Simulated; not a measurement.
# A field across eight layers of NaI(001)

Eight layers of NaI(001) in a weak electric field along the normal (PBE in the unnamed code), with the atoms held in place. The curve is the change of the local field over that of the applied one, averaged over planes and then over 3.2 Å along z; ticks mark the 8 atomic layers.

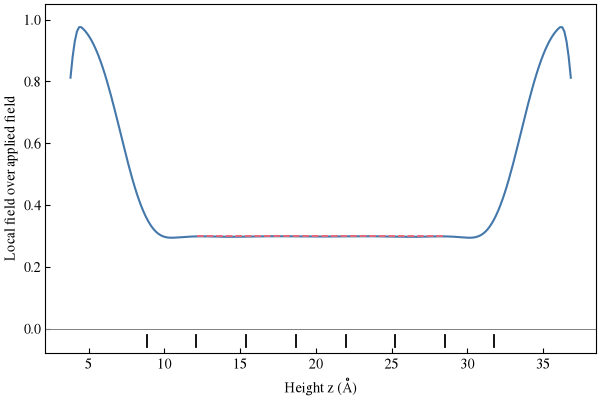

In the middle it averages 0.30 of the applied field (dashed), whose inverse, about 3.4, is a rough figure for the permittivity of the interior across the layers, from the electrons alone since the atoms are held.

Values given without a source come from calculations.

Wall times in the study that this comes from, which may hold more runs than are used here (unnamed code, SCF, PBE, NaI, 16 atoms, k-mesh 6×6×1, cutoff 420 eV): 2 runs, 48 to 49 s each, on 4 threads of Arm Neoverse V2, shared host.
